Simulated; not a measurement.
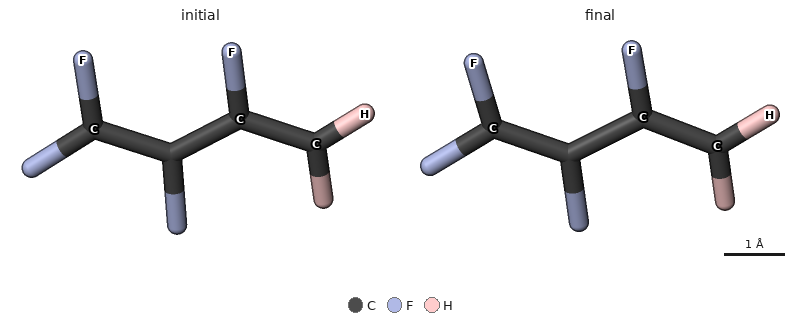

The structure of C4H2F4 (coarse preliminary run) before (left) and after (right) a relaxation, at one scale.

A stick model, seen at a tilt.

The start comes from a force field.

These are results of RKS PBE-D4/def2-SVP, not measurements.

The input:
```yaml
crystal:
  periodic: [false, false, false]
  atoms:
    - {symbol: C, position_ang: [1.484500, 0.119000, -1.160700]}
    - {symbol: C, position_ang: [0.660600, -0.263900, -0.167600]}
    - {symbol: F, position_ang: [1.114200, -1.241400, 0.612800]}
    - {symbol: C, position_ang: [-0.573900, 0.268700, 0.124200]}
    - {symbol: F, position_ang: [-1.111800, 1.234400, -0.696500]}
    - {symbol: C, position_ang: [-1.427300, -0.144000, 1.129000]}
    - {symbol: F, position_ang: [-2.615000, 0.406300, 1.311800]}
    - {symbol: F, position_ang: [-0.985600, -1.119200, 1.964700]}
    - {symbol: H, position_ang: [1.120800, 0.965000, -1.808500]}
    - {symbol: H, position_ang: [2.416400, -0.276100, -1.306400]}
basis:
  gaussian: {orbitals: def2-SVP}
hamiltonian: {xc: pbe, dispersion: d4}
relax: {f_tol: 0.03, max_steps: 200}
```

Launched with:
```bash
dft run in.yaml --threads 8 --pin off --events-out ev --progress --plain --max-ram 18278MiB
```

**What changed between the two?**

Over 5 geometry steps the energy falls by 12.0 kcal/mol. The largest force component goes from 4.5 to 0.0037 eV/Å. The atom that moves furthest after the best rigid fit is F8 (0.16 Å). By element the largest moves are F 0.16 Å, H 0.09 Å, C 0.06 Å. Some distances before and after: C2–C4 1.376 → 1.460 Å, C1–H10 1.023 → 1.098 Å, C6–F8 1.358 → 1.317 Å, C1–H9 1.126 → 1.096 Å. Bond angles that change, for instance: F7–C6–F8 120.4° → 112.5°, C4–C6–F8 117.5° → 125.0°, C1–C2–F3 115.7° → 121.3°.

A run of the calculation behind this (10 atoms in its input) took 7 s of wall time on 8 threads of Arm Neoverse V1. The host was shared with other jobs. The program was a development build.
